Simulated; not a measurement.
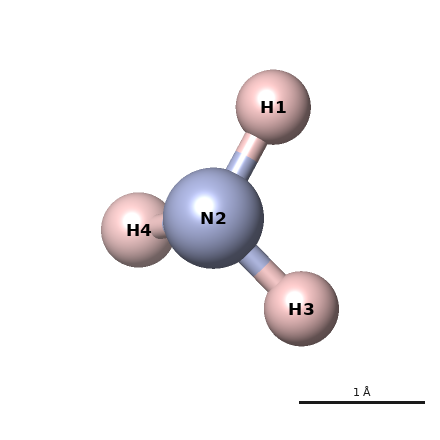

The view is orthographic, and the bar gives the scale. The geometry was computed by an optimisation with PBE0-D4/def2-TZVP.

Give an XYZ file in the frame of the picture: x to the right, y up, z towards the viewer, origin at the mean of the atomic positions.

```xyz
4
NH3
H    0.33   0.87   0.16
N   -0.15  -0.02   0.24
H    0.56  -0.74   0.18
H   -0.74  -0.11  -0.57
```

The PBE0-D4/def2-TZVP relaxation behind this (4 atoms in its input) took 0.65 s on 4 threads (processor not recorded). The program was a development build.
